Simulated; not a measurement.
# States layer by layer in 1T-NbSSe bilayer

The density of states of 1T-NbSSe bilayer, projected onto the atoms of each layer (PBE-D3(BJ), 18 × 18 k-points in the plane). Symbols along the top name the layers, the dashed line is the Fermi level. The brightest or darkest 1 % of values share one colour.

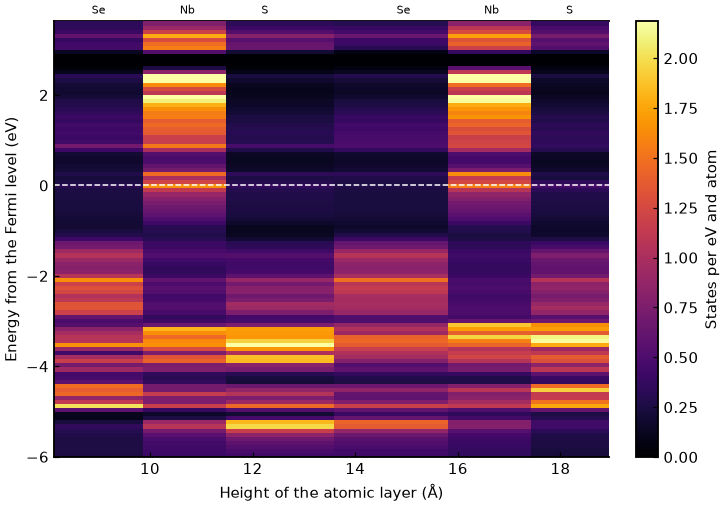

Within 1 eV of the Fermi level the Nb layers at 10.7 and 16.7 Å have the most states, 0.84 per eV and atom, and several layers, among them the S one at 12.2 Å, the fewest, 0.24. Only some of the empty bands were computed, so the map stops below the last of them and may lack states near its top. The sheet is a model: the run doesn't tell whether it can be made.

The run (SCF, bands and DOS, PBE-D3(BJ), NbSeS, 6 atoms, k-mesh 18×18×1, cutoff 420 eV) took 19 s on 4 threads of AMD EPYC 9R14 (Zen 4), shared host.
